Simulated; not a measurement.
**Run report: AlGeH$_{3}$OF$_{4}$, geometry relaxation (part 1 of 2)**

The run: geometry relaxation of AlGeH$_{3}$OF$_{4}$. Method and program: RKS PBE-D4/def2-SVP.

It belongs to a series of runs on one base structure; here: end point B relaxed. Figures and captions count atoms from 1; the log counts them from 0 in places.

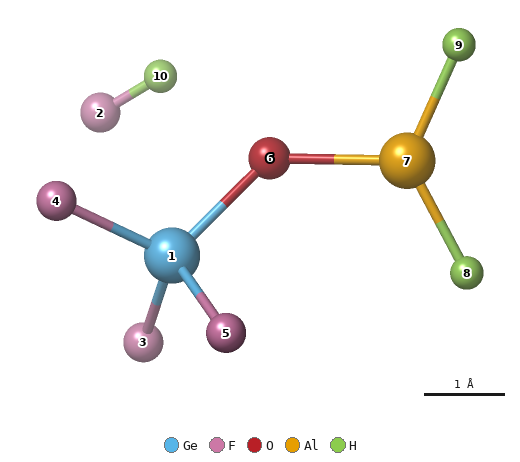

*The structure as given in the input (ball-and-stick view, seen at a tilt; atoms are numbered from 1 in the order of the input). Sticks mark near contacts.*

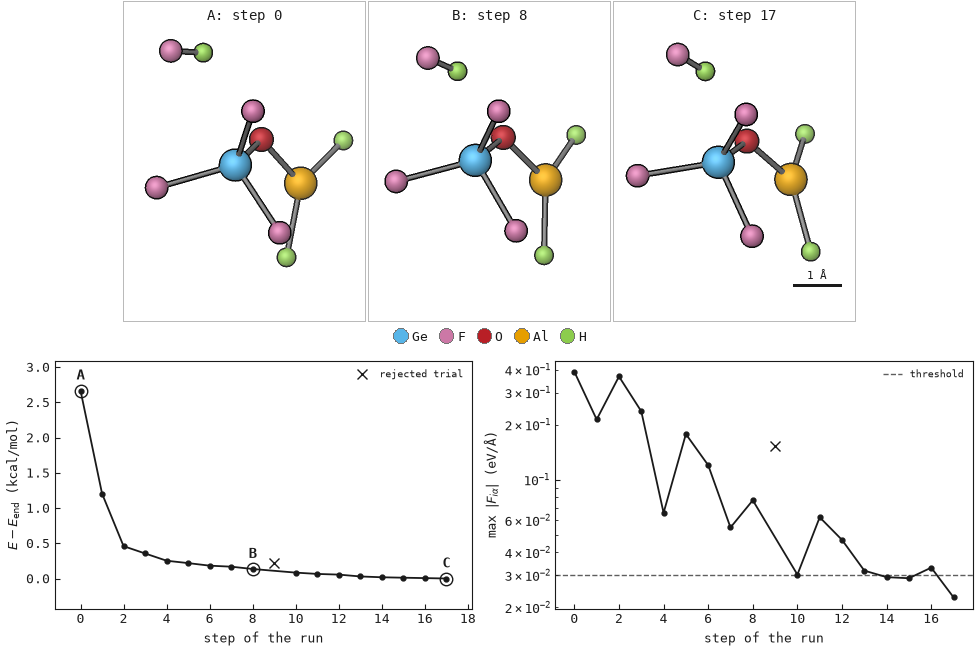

*Frames of the relaxation (ball-and-stick view, seen at a tilt) above the curves, on which the letters mark them (the first geometry is step 0 here and step 1 in the log).*

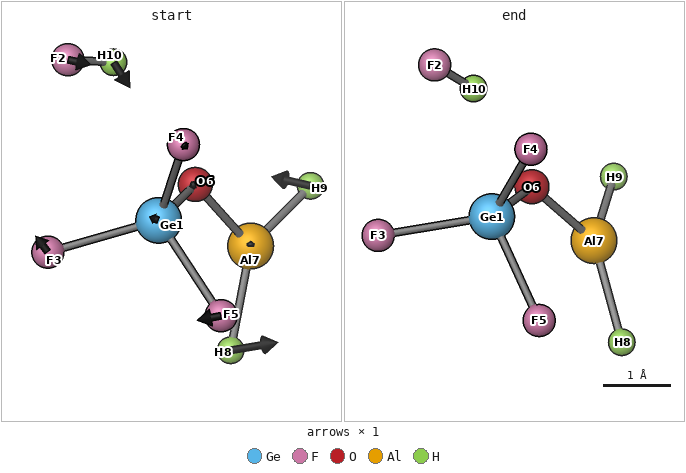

*Before (left) and after (right) the relaxation, at one scale (ball-and-stick view, seen at a tilt). The black arrows give the displacements, at true length.*

The largest move after the best rigid fit is that of H8, 0.78 Å. Largest moves by element: H 0.78 Å, F 0.38 Å, Ge 0.16 Å, O 0.10 Å, Al 0.08 Å. Among the contacts that change: F2–H10 0.933 → 0.958 Å, Al7–H9 1.598 → 1.587 Å, Ge1–O6 1.763 → 1.772 Å, Al7–H8 1.592 → 1.587 Å. Among the angles that change: Ge1–O6–Al7 128.8° → 135.4°, F3–Ge1–F4 110.6° → 113.4°. The energy falls by 2.67 kcal/mol in 17 geometry steps. The largest force component goes from 0.39 to 0.023 eV/Å. The line search rejected the trial step at point 9 (counted from 0) and went back. (Atoms are counted from 1 in the order of the input.)

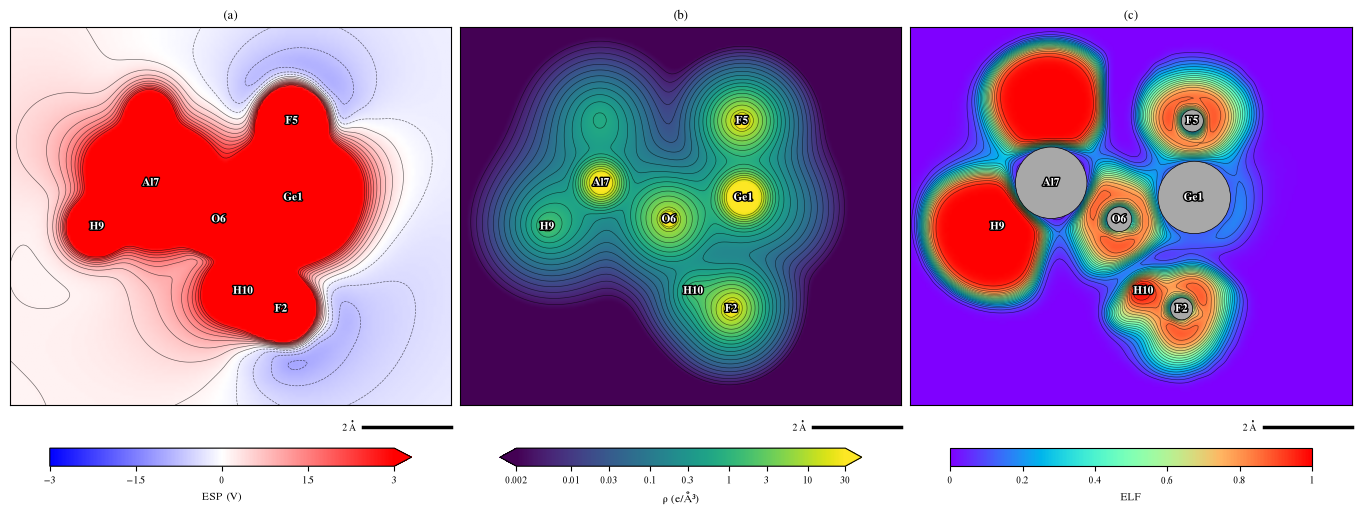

*(a) molecular electrostatic potential; (b) total electron density; (c) electron localisation function on the plane of atoms F5, Ge1 and O6. Grey discs, where drawn, cover atomic cores.*

Atoms in the plane: Ge, F, O, Al and H. Ge–F (1.74 Å): ρ at the midpoint is about 0.92 e/Å³; the ELF peaks at about 0.80 in the valence shell of F, 0.5 Å from its nucleus, and is about 0.25 at the midpoint. Al–O (1.76 Å): ρ at the midpoint is about 0.72 e/Å³; the ELF peaks at about 0.85 in the valence shell of O, 0.6 Å from its nucleus, and is about 0.40 at the midpoint. F–H (0.96 Å): ρ at the midpoint is about 4.3 e/Å³, with its minimum of 2.1 e/Å³ about 0.8 Å from F; the ELF climbs to about 1 towards the hydrogen, as it does in any bond to H; a covalent bond by its length.

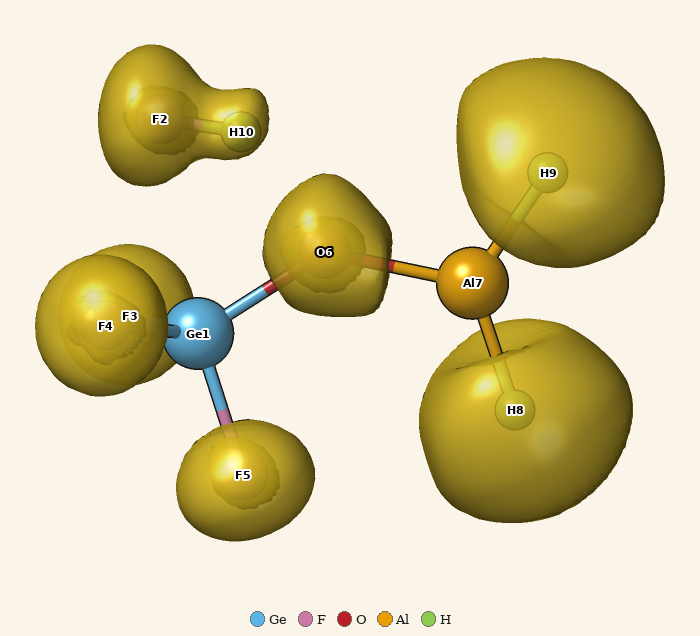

*Isosurface of the electron localisation function at 0.75 (yellow), seen face on. Only the valence region is drawn (cores and ρ < 0.01 e/Å³ removed).*

Values along some short contacts: Ge1···F2 (2.54 Å): the ELF is only about 0.10 between them. Ge–F (1.72 Å): the ELF peaks at about 0.80 in the valence shell of F, 0.5 Å from its nucleus, and is about 0.25 at the midpoint.

The input that produced these results follows, with the program's output.

Input:
```yaml
crystal:
  periodic: [false, false, false]
  atoms:
    - { symbol: Ge, position_ang: [-0.362514, -0.114928, -0.412817] }
    - { symbol: F, position_ang: [-0.173259, 0.798129, 2.307289] }
    - { symbol: F, position_ang: [0.911647, -1.097394, 0.210259] }
    - { symbol: F, position_ang: [0.149857, 1.525625, -0.553299] }
    - { symbol: F, position_ang: [-0.653993, -0.66822, -2.037838] }
    - { symbol: O, position_ang: [-1.908763, -0.271276, 0.419772] }
    - { symbol: Al, position_ang: [-3.291068, -1.274076, -0.002111] }
    - { symbol: H, position_ang: [-3.029806, -2.656115, -0.748312] }
    - { symbol: H, position_ang: [-4.682406, -0.704053, 0.538266] }
    - { symbol: H, position_ang: [-1.098195, 0.724107, 2.211491] }
basis:
  gaussian: { orbitals: def2-SVP }
hamiltonian:
  xc: pbe
  dispersion: d4
relax:
  f_tol: 0.03
  max_steps: 50
output:
  orbitals: {}
```

Command:
```bash
dft run input.yaml --threads 4 --pin off --max-ram 5120MiB --backend cpu --events-out ev --progress --plain --runs-dir out
```

Output:
```
The last accepted step is kept in [file] (removed where the run ends without a failure and the disk answers)
Engine: dft, aarch64-unknown-linux-gnu
Functional definition: PBE
  parameter kappa = 0.804
  parameter beta = 0.06672455060314922
  exchange = pbe_x(kappa = kappa, mu = beta*pi^2/3)
  correlation = pbe_c(beta = beta)
1453 factors; their error is unknown
mean field evaluation 1: about -76027.2185 eV, gradient 8.5e1 eV
mean field evaluation 2: about -75970.7128 eV, gradient 1.9e2 eV
mean field evaluation 4: about -76038.8087 eV, gradient 1.2e1 eV
mean field evaluation 8: about -76039.0435 eV, gradient 2.9e-1 eV
mean field evaluation 16: about -76038.9518 eV, gradient 9.1e-4 eV
mean field -76038.95182878 eV, -2794.3799386549 hartree, gradient 1.2e-5 eV, S^2 0.000000; 0 other end points of the search recorded, 0 dependent functions left out
the calculation of the forces begins
reference -76038.95187257 eV, -2794.3799402642 hartree; 46, 46 occupied and 89, 89 virtual orbitals, 1453 factors
relax step   1: F+E_penalty+E_count = -76039.17573154 eV  Δ(F+E_penalty+E_count) = +0.000e0 eV  max|allowed force component| = 3.898e-1 eV/Å  Δτ_max = 0.0000 Å  (29 SCF iters, accepted)
these checks for a lower state are left out or cut short: starts, cluster_reference, orbital_swaps, neighbouring_geometries, increment
1453 factors; their error is unknown
mean field -76039.01176153 eV, -2794.3821411427 hartree, gradient 1.7e-5 eV, S^2 0.000000; 0 other end points of the search recorded, 0 dependent functions left out
[... from here on the field's lines of each further geometry are left out, up to the last ...]
relax step   2: F+E_penalty+E_count = -76039.23912096 eV  Δ(F+E_penalty+E_count) = -6.339e-2 eV  max|allowed force component| = 2.136e-1 eV/Å  Δτ_max = 0.1949 Å  (28 SCF iters, accepted)
relax step   3: F+E_penalty+E_count = -76039.27146049 eV  Δ(F+E_penalty+E_count) = -3.234e-2 eV  max|allowed force component| = 3.673e-1 eV/Å  Δτ_max = 0.1951 Å  (29 SCF iters, accepted)
relax step   4: F+E_penalty+E_count = -76039.27595398 eV  Δ(F+E_penalty+E_count) = -4.493e-3 eV  max|allowed force component| = 2.367e-1 eV/Å  Δτ_max = 0.0630 Å  (30 SCF iters, accepted)
relax step   5: F+E_penalty+E_count = -76039.28042298 eV  Δ(F+E_penalty+E_count) = -4.469e-3 eV  max|allowed force component| = 6.585e-2 eV/Å  Δτ_max = 0.0296 Å  (30 SCF iters, accepted)
relax step   6: F+E_penalty+E_count = -76039.28188948 eV  Δ(F+E_penalty+E_count) = -1.467e-3 eV  max|allowed force component| = 1.777e-1 eV/Å  Δτ_max = 0.1026 Å  (29 SCF iters, accepted)
relax step   7: F+E_penalty+E_count = -76039.28346048 eV  Δ(F+E_penalty+E_count) = -1.571e-3 eV  max|allowed force component| = 1.200e-1 eV/Å  Δτ_max = 0.0456 Å  (29 SCF iters, accepted)
relax step   8: F+E_penalty+E_count = -76039.28408755 eV  Δ(F+E_penalty+E_count) = -6.271e-4 eV  max|allowed force component| = 5.473e-2 eV/Å  Δτ_max = 0.0917 Å  (29 SCF iters, accepted)
relax step   9: F+E_penalty+E_count = -76039.28551501 eV  Δ(F+E_penalty+E_count) = -1.427e-3 eV  max|allowed force component| = 7.712e-2 eV/Å  Δτ_max = 0.0646 Å  (29 SCF iters, accepted)
relax step  10: F+E_penalty+E_count = -76039.28211235 eV  Δ(F+E_penalty+E_count) = +3.403e-3 eV  max|allowed force component| = 1.534e-1 eV/Å  Δτ_max = 0.1202 Å  (29 SCF iters, rejected (line search))
relax step  11: F+E_penalty+E_count = -76039.28774407 eV  Δ(F+E_penalty+E_count) = -2.229e-3 eV  max|allowed force component| = 3.021e-2 eV/Å  Δτ_max = 0.0600 Å  (29 SCF iters, accepted)
relax step  12: F+E_penalty+E_count = -76039.28854650 eV  Δ(F+E_penalty+E_count) = -8.024e-4 eV  max|allowed force component| = 6.226e-2 eV/Å  Δτ_max = 0.0978 Å  (30 SCF iters, accepted)
relax step  13: F+E_penalty+E_count = -76039.28896536 eV  Δ(F+E_penalty+E_count) = -4.189e-4 eV  max|allowed force component| = 4.679e-2 eV/Å  Δτ_max = 0.0114 Å  (31 SCF iters, accepted)
relax step  14: F+E_penalty+E_count = -76039.29010415 eV  Δ(F+E_penalty+E_count) = -1.139e-3 eV  max|allowed force component| = 3.177e-2 eV/Å  Δτ_max = 0.0876 Å  (30 SCF iters, accepted)
relax step  15: F+E_penalty+E_count = -76039.29060469 eV  Δ(F+E_penalty+E_count) = -5.005e-4 eV  max|allowed force component| = 2.926e-2 eV/Å  Δτ_max = 0.0881 Å  (30 SCF iters, accepted)
relax step  16: F+E_penalty+E_count = -76039.29087246 eV  Δ(F+E_penalty+E_count) = -2.678e-4 eV  max|allowed force component| = 2.886e-2 eV/Å  Δτ_max = 0.0503 Å  (30 SCF iters, accepted)
relax step  17: F+E_penalty+E_count = -76039.29111570 eV  Δ(F+E_penalty+E_count) = -2.432e-4 eV  max|allowed force component| = 3.300e-2 eV/Å  Δτ_max = 0.0680 Å  (30 SCF iters, accepted)
the calculation of the forces begins
reference -76039.06268297 eV, -2794.3840124712 hartree; 46, 46 occupied and 89, 89 virtual orbitals, 1453 factors
relax step  18: F+E_penalty+E_count = -76039.29136614 eV  Δ(F+E_penalty+E_count) = -2.504e-4 eV  max|allowed force component| = 2.270e-2 eV/Å  Δτ_max = 0.0132 Å  (31 SCF iters, accepted)
1453 factors; their error is unknown
mean field -76039.06264021 eV, -2794.3840108999 hartree, gradient 1.4e-5 eV, S^2 0.000000; 1 other end points of the search recorded, 0 dependent functions left out
the calculation of the forces begins
reference -76039.06268297 eV, -2794.3840124712 hartree; 46, 46 occupied and 89, 89 virtual orbitals, 1453 factors
Total energy: -76039.29140890 eV, -2794.3924179940 hartree
Atom 0 at    -0.258035    -0.130813    -0.289118 Å, force     0.006956     0.020607    -0.000464 eV/Å
Atom 1 at    -0.399355     0.914329     2.024519 Å, force    -0.002414    -0.002185    -0.004968 eV/Å
Atom 2 at     1.019591    -0.979740     0.498457 Å, force     0.003231    -0.001566     0.006224 eV/Å
Atom 3 at     0.132752     1.507556    -0.659335 Å, force    -0.000681    -0.011180    -0.004425 eV/Å
Atom 4 at    -0.392949    -0.901704    -1.841280 Å, force    -0.002069    -0.000596    -0.007423 eV/Å
Atom 5 at    -1.850127    -0.340596     0.459178 Å, force    -0.006800    -0.006653     0.019985 eV/Å
Atom 6 at    -3.316513    -1.222656     0.055173 Å, force    -0.001914    -0.007450    -0.022695 eV/Å
Atom 7 at    -3.345881    -2.150517    -1.232020 Å, force     0.002357     0.010235     0.012936 eV/Å
Atom 8 at    -4.475747    -0.969672     1.109103 Å, force    -0.001837    -0.000194     0.002549 eV/Å
Atom 9 at    -1.252236     0.535613     1.808023 Å, force     0.003171    -0.001018    -0.001719 eV/Å
Dipole moment:    -0.734927    -0.251914     0.073077 e Å
```

Trajectory as extended XYZ (Å, eV, eV/Å), 18 frames, from step=1 to step=18:
```
10
Properties=species:S:1:pos:R:3:forces:R:3 step=1 energy=-76039.17573
Ge   -0.3625   -0.1149   -0.4128   -0.1718   0.0253   0.2519
F    -0.1733    0.7981    2.3073    0.3099  -0.0143  -0.0980
F     0.9116   -1.0974    0.2103   -0.0464   0.0196  -0.0146
F     0.1499    1.5256   -0.5533   -0.0089  -0.0257   0.0023
F    -0.6540   -0.6682   -2.0378    0.0214   0.0097   0.0264
O    -1.9088   -0.2713    0.4198    0.2583   0.0757  -0.0290
Al   -3.2911   -1.2741   -0.0021   -0.0680   0.0009   0.0884
H    -3.0298   -2.6561   -0.7483   -0.0166   0.0586   0.0010
H    -4.6824   -0.7041    0.5383    0.1120  -0.0416  -0.0415
H    -1.0982    0.7241    2.2115   -0.3898  -0.1082  -0.1869
10
Properties=species:S:1:pos:R:3:forces:R:3 step=2 energy=-76039.23912
Ge   -0.3559   -0.0970   -0.3698    0.1626   0.1073   0.1733
F    -0.2135    0.7586    2.1902    0.1602   0.0260  -0.0118
F     0.9151   -1.0854    0.2478   -0.0237  -0.0380  -0.0401
F     0.1596    1.5415   -0.5167   -0.0184  -0.0021  -0.0664
F    -0.6465   -0.6503   -1.9949   -0.0072   0.0041   0.0366
O    -1.8985   -0.2519    0.4592   -0.0134   0.0121   0.0460
Al   -3.2767   -1.2613    0.0398   -0.0900  -0.0202  -0.0155
H    -3.0226   -2.6279   -0.7324    0.0139   0.0326   0.0149
H    -4.6656   -0.6943    0.5649    0.0295  -0.0090   0.0212
H    -1.1338    0.6298    2.0446   -0.2136  -0.1128  -0.1583
```

Run time: a run of the PBE-D4/def2-SVP relaxation behind this (10 atoms in its input) needed 38 s of wall time on 4 threads of Arm Neoverse V1, with a peak memory of 0.21 GiB. The host was shared, so the time is rough. The program was a development build.
